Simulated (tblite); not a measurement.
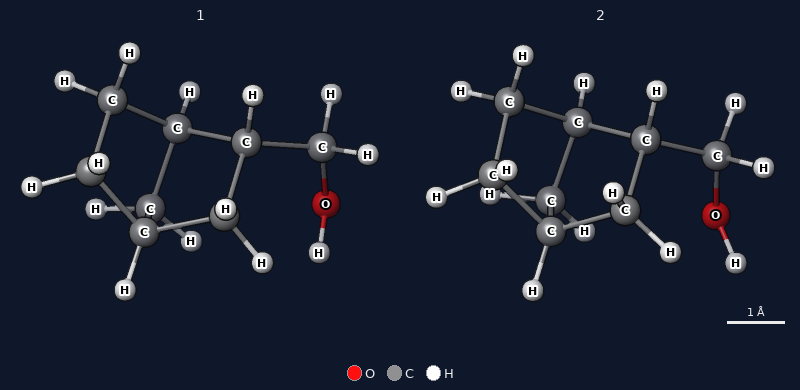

Two geometries of C8H14O, drawn at one scale. One is the start of a relaxation, the other its converged end. A ball-and-stick model, seen at a tilt.

Method: tblite 0.8.0, GFN2-xTB geometry optimisation, gas phase. 

Which geometry has the lower energy?

Answer. Structure 1 is the relaxed one. Over 73 geometry steps the energy falls by 0.816 eV. The atom that moves furthest after the best rigid fit is an H atom (0.36 Å). Largest moves by element: H 0.36 Å, O 0.28 Å, C 0.17 Å. Some distances before and after: C–C 1.473 → 1.536 Å, C–C 1.496 → 1.532 Å, C–H 1.123 → 1.094 Å, C–O 1.383 → 1.405 Å. Among the angles between lasting bonds that change: H–C–H 115.7° → 107.9°, C–C–H 117.8° → 110.5°, C–C–C 107.7° → 114.1°. Groups turn about C–O by about 35°.

Run time: the GFN2-xTB geometry optimisation behind this (23 atoms in its input) needed 0.43 s of wall time on one thread of Arm Neoverse V2, with a peak memory of 0.18 GiB. The host was shared, so the time is rough.
